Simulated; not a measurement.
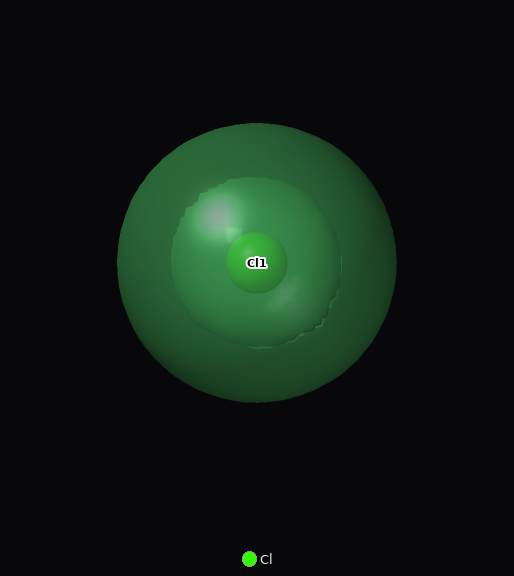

Figure 1: Cl (charge −1). Isosurface of the ELF at 0.8 (green), seen from one side. Only the valence region is drawn (cores and ρ < 0.01 e/Å³ removed).

Geometry: PBE0-D4/def2-TZVPD.

Computed with an electronic-structure code, RKS PBE0/def2-TZVPPD.

**Identify the bonds, lone pairs and shells in this picture.**

The surface consists of one region wrapped around Cl (its valence shell).

Values along some short contacts:

The PBE0/def2-TZVPPD run behind this needed 0.15 s of wall time on 2 threads of AMD EPYC 7R13. The host was shared, and the program was a development build.
